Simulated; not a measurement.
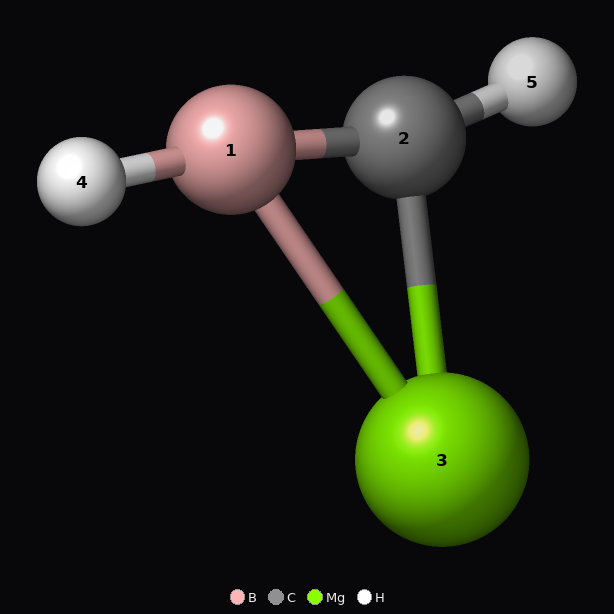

Atoms carry their numbers in the input. State: neutral, doublet. Computed geometry: PBE-D4/def2-SVP optimisation. No frequency run is at hand to confirm it as a minimum.

Q: Describe the coordination of atom 2.

A: C2 has 3 neighbours (B1 at 1.36, Mg3 at 2.18, H5 at 1.09 Å); the arrangement is T-shaped.

Q: Which bond is the longest?

A: B1–Mg3, 2.581 Å.

A run of the calculation behind this (5 atoms in its input) took 39 s (wall time) on 2 threads of Arm Neoverse V2. The host was shared, and the program was a development build.
